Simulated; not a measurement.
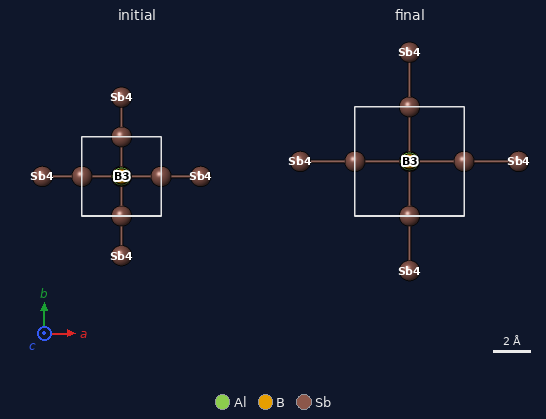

The structure of crystalline AlB$_{2}$Sb$_{3}$ (a generated structure, set up in P4/mmm) (coarse preliminary run) before (left) and after (right) a relaxation, at one scale.

The picture is a ball-and-stick view of the cell of the calculation, seen along the c axis.

Level of theory: DFT PBE, scalar-relativistic, plane waves, PAW. Set-up: plane-wave cutoff 420 eV; k-point mesh 4 × 4 × 4; occupations gaussian; smearing width 0.1 eV; no spin polarisation; cell and atoms relaxed; force threshold 0.04 eV/Å; at most 70 steps.

Q: Summarise the run.

A: The largest moves relative to the cell, 0.39 Å, are those of B atoms. Sb and Al stay in place. The volume changes by +109.1 %, with a = b 4.297 → 5.925 Å (+37.9 %), c 7.348 → 8.080 Å (+10.0 %). Among the contacts that change: Sb–Sb 2.148 → 2.962 Å, Al–B 1.440 → 1.972 Å, B–Sb 2.234 → 2.068 Å. The space group stays P4/mmm (No. 123). The energy falls by 26.638 eV per cell of the calculation in 12 accepted moves (14 points after the start). The largest force component goes from 24 to 0.0028 eV/Å. The pressure goes from 90.23 to 0.12 GPa. The SCF was repeated twice at an unchanged geometry on a basis and grid sized afresh for the cell, which shifted the energy by 0.939 eV per cell of the calculation at most.

The PBE cell relaxation behind this (6 atoms in its input) took 1.8 min on one thread of Arm Neoverse V2, with a peak memory of 0.51 GiB. The command was `dft run input.yaml --threads 1 --pin off --max-ram 2560MiB --backend cpu --events-out ev --progress --plain --runs-dir out`. The host was shared, so the time is rough. The program was a development build.
